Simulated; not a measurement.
# H4MoN2O2 (Mo(NH)2(OH)2): what the fields show

| atom | x (Å) | y (Å) | z (Å) |
| --- | --- | --- | --- |
| Mo | -0.0963 | -0.0214 | -0.0587 |
| N | -0.0479 | 0.3150 | 1.6426 |
| H | 0.3872 | 0.5231 | 2.5396 |
| N | 1.4900 | 0.0058 | -0.7606 |
| H | 2.5020 | 0.1192 | -0.7733 |
| O | -1.1242 | 1.3159 | -0.9344 |
| H | -1.7583 | 1.8437 | -0.4307 |
| O | -0.8468 | -1.7544 | -0.2705 |
| H | -0.5056 | -2.3469 | -0.9539 |

Geometry: B3LYP-D4/def2-SVP; core potentials replace the inner electrons of Mo.

Computed with an electronic-structure code, RKS PBE0-D4/def2-TZVP.

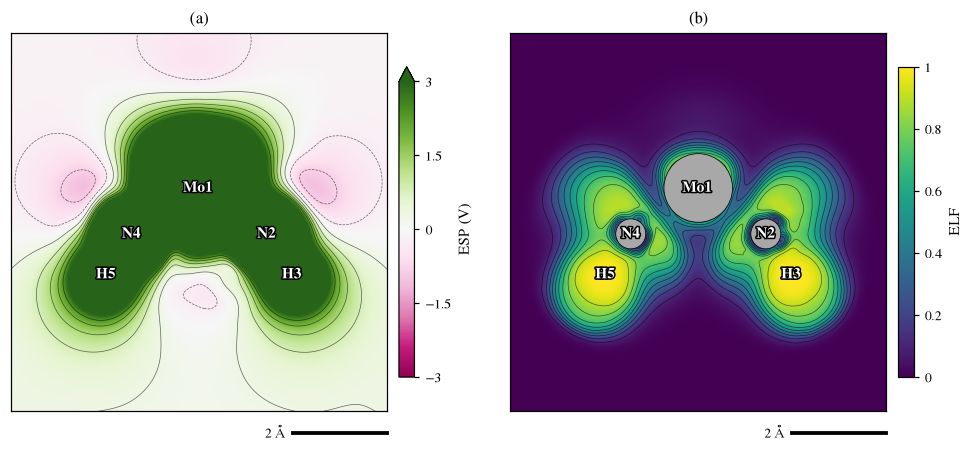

Figure 1. (a) molecular electrostatic potential; (b) electron localisation function on the plane of atoms Mo1, N2 and H3. Grey discs cover the atomic cores in the ELF map.

What does the map show?

Atoms in the plane: Mo, N and H. Mo–N (1.73 Å): the ELF peaks at about 0.75 in the valence shell of N, 0.5 Å from its nucleus, and drops to about 0.35 between the two atoms. N–H (1.02 Å): the ELF climbs to about 1 towards the hydrogen, as it does in any bond to H; a covalent bond by its length. In this plane, outside the dense part of the molecule, the potential is most negative (−1.1 V) near N2 and N4.

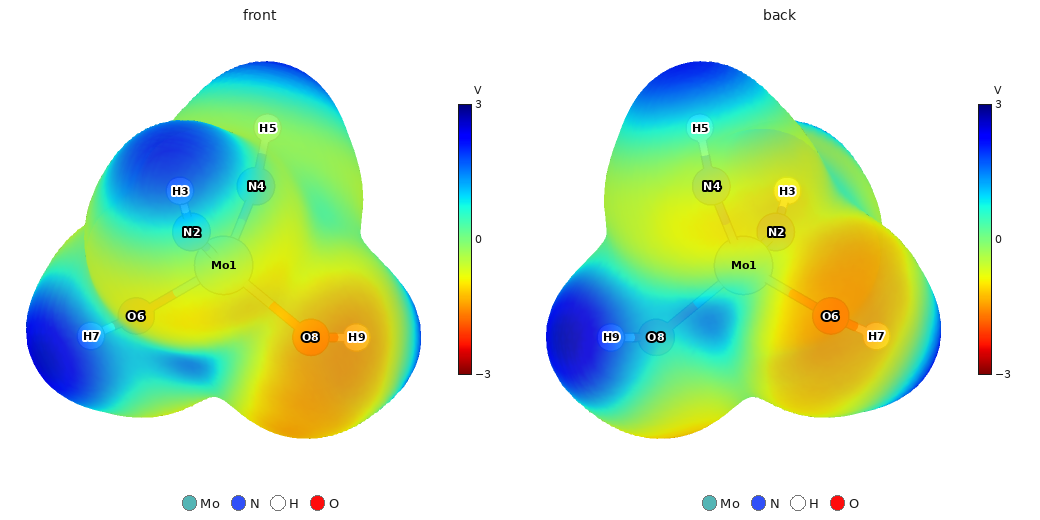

Figure 2. The electrostatic potential painted on the density surface at 0.002 e/bohr³, seen from the front and from behind; red is negative and blue positive.

Describe the electrostatic potential map.

The most negative region (about −1.5 V, or −35 kcal/mol for a unit charge) lies over O6 and O8, the most positive (about +2.6 V, or +60 kcal/mol for a unit charge) over H7 and H9.

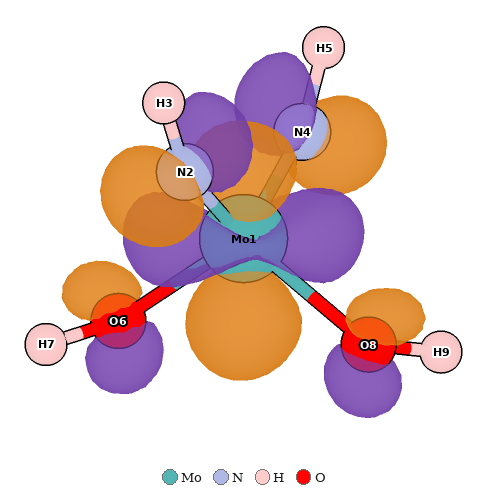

Figure 3. One frontier orbital at ±0.15 Å⁻³ᐟ² (orange and purple are the two phases), seen at a tilt.

Which orbital is it: HOMO or LUMO?

The LUMO, at −1.33 eV. It lies mainly on Mo1 (about 55 %), N2 (about 10 %), N4 (about 10 %), O6 (about 5 %) and O8 (about 5 %).

The PBE0-D4/def2-TZVP single point behind this (9 atoms in its input) took 3.1 s of wall time on 4 threads of Arm Neoverse V1. Command: `dft run in.yaml --threads 4 --pin off --events-out ev --progress --plain --max-ram 3916MiB`. The host was shared, and the program was a development build.
